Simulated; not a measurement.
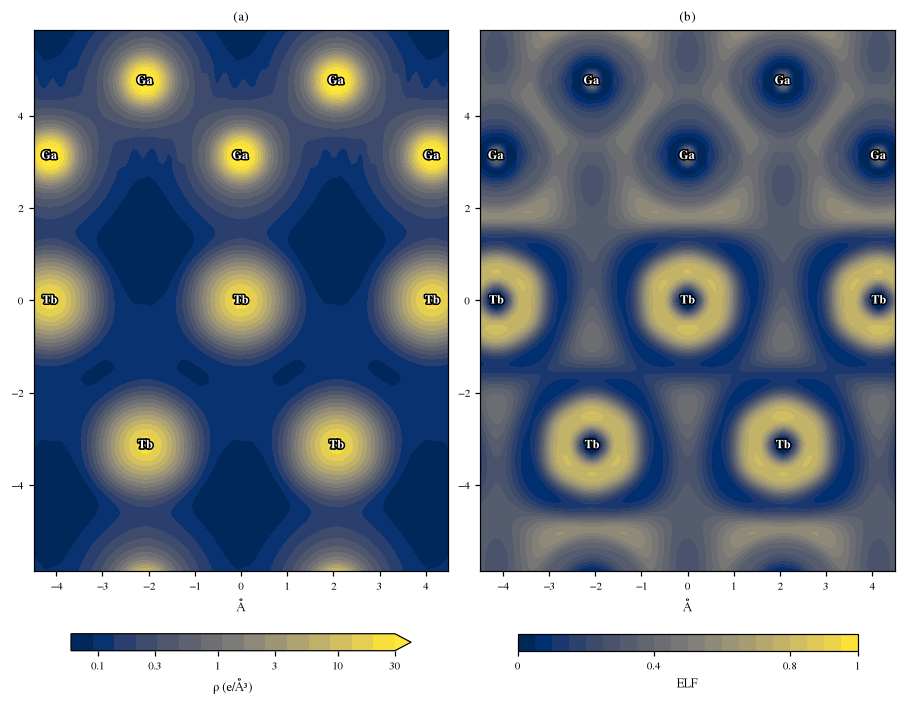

Figure 1: TbGa. (a) valence pseudo-density; (b) electron localisation function on the (010) plane of the cell of the magnetic structure.

Space group Cmcm; started from the CrB prototype; the SCF solution may not be the lowest one; Hubbard U of 6 eV on Tb f only; spin-polarised.

Computed with DFT PBE+U, scalar-relativistic, plane waves, PAW.

```
Tb Ga
1.0
     0.00000    0.00000   -4.13982
    -4.25251    0.00000    0.00000
     0.00000   11.01848    0.00000
Tb Ga
4 4
Direct
  0.50000 0.50000 0.64221
  0.50000 0.00000 0.14221
  0.00000 0.50000 0.35779
  0.00000 0.00000 0.85779
  0.50000 0.50000 0.92637
  0.50000 0.00000 0.42637
  0.00000 0.50000 0.07363
  0.00000 0.00000 0.57363
```

Question: Interpret the plot.

Answer: The plane passes through Tb and Ga nuclei.
Ga–Ga (2.63 Å): ρ is about 0.3 e/Å³ halfway; the ELF is about 0.50 at the midpoint.
Tb–Ga (3.13 Å): ρ at the midpoint is about 0.18 e/Å³; the ELF peaks at about 0.55 in the valence shell of Ga, 1.3 Å from its nucleus, and drops to about 0.15 between the two atoms; no shared electron pair shows on this line.
Between the atoms the lowest density in this plane is 0.06 e/Å³.
The features right at Tb lie inside the PAW spheres, where the map follows smoothed inner orbitals and isn't to be read closely.

Run time: the PBE+U single point behind this (4 atoms in its input) took 68 s on 2 threads of Arm Neoverse V2, with a peak memory of 1.1 GiB. Command: `dft run input.yaml --threads 2 --pin off --max-ram 2662MiB --backend cpu --events-out ev --progress --plain --runs-dir out`. The host was shared with other jobs. The program was a development build.
